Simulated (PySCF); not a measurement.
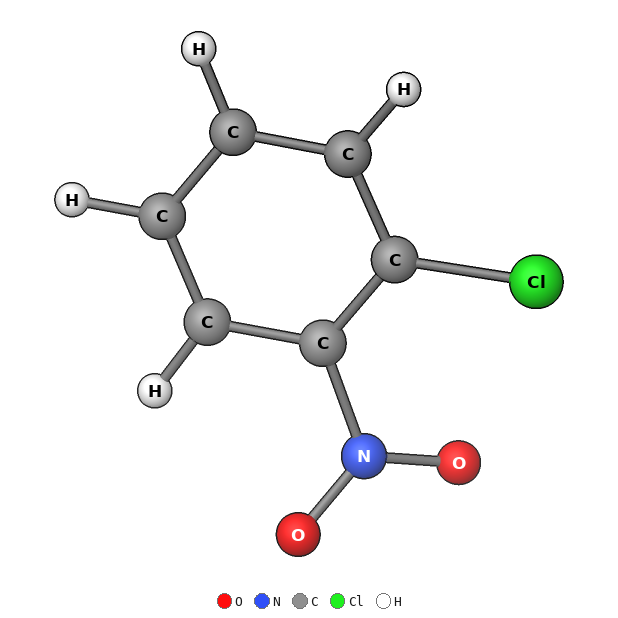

The geometry was computed by an optimisation with PBE0-D3(BJ)/def2-SVP. No frequency run is at hand to confirm it as a minimum. Level of theory: PBE0/def2-SVPD, gas phase (PySCF 2.14.0). Excitations: vertical, linear response.

Question: What is the mean static polarisability?

Answer: 99.4 bohr³.

Question: Give the HOMO energy (Kohn–Sham orbital) at this level.

Answer: −7.89 eV.

Question: What is the dipole moment?

Answer: 4.95 D.

Question: Estimate the brightest of the 10 lowest singlets.

Answer: 6.04 eV.

Timing: the TDDFT PBE0/def2-SVPD run behind this (14 atoms in its input) took 6.1 min of wall time on one thread of Arm Neoverse V1, with a peak memory of 1.3 GiB. The host was shared with other jobs, which can slow a run.
